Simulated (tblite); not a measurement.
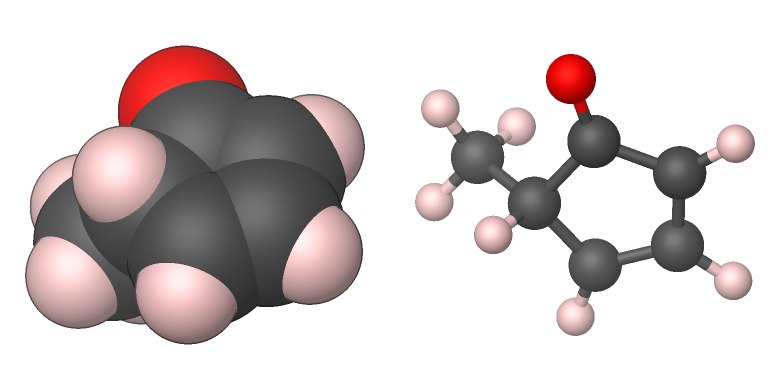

Two views of one molecule. Colours: carbon dark grey, oxygen red, hydrogen pink.

Charge 0, doublet. Computed geometry: GFN2-xTB optimisation. A GFN2-xTB frequency run at this geometry shows a minimum.

Describe the molecule.

Formula C₆H₇O. SMILES: `C[C@H]1C=C[CH]C1=O`. Independent rings (smallest set): 1 of 5 members. Among its groups: ketone, alkene. The point group is C1. It is an open-shell species. Coordination: 2 C tetrahedral; 4 C trigonal planar.

The GFN2-xTB harmonic vibrations run behind this (14 atoms in its input) took 0.26 s of wall time on one thread of Arm Neoverse V2, with a peak memory of 0.18 GiB. The host was shared with other jobs.
